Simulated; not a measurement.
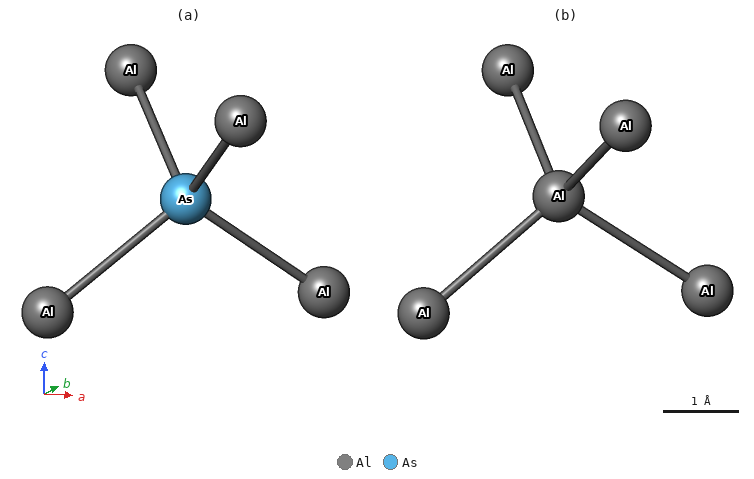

Left: perfect AlAs. Right: the same region with one point defect, after relaxing the atoms in a supercell of 64 sites. A ball-and-stick model of the atoms within 3.8 Å of one point, seen slightly off an axis.

These are results of DFT, PBEsol, PAW, plane waves, not measurements. Settings: plane-wave cutoff 420 eV; k-point mesh 1 × 1 × 1; mesh shifted by (0.25, 0.25, 0.25); collinear spin. Fermi-Dirac smearing of 0.01 eV. A uniform background neutralises the charged cell. The axes drawn are those of the host's conventional cell.

Which defect is it?

An arsenic atom is replaced by aluminium.

The charge state of the cell is −1.

How does the lattice respond?

In the host the As atom has 4 Al at 2.46 Å; the Al atom ends with 4 Al at 2.46 to 2.56 Å. Of the host's atoms, an aluminium atom moves furthest from its site, by 0.12 Å. The Al atom itself moves 0.07 Å from where it was put. The cell's net moment is 1.00 μB.

Limits of the set-up: the cell is charged, on a uniform background, and energies carry no finite-size correction.

Cost: the PBEsol relaxation behind this (64 atoms in its input) took 5.3 s of wall time on one NVIDIA GB200 GPU, with 8 threads of Arm Neoverse V2. The machine was shared, so the time is rough. The program was a development build.
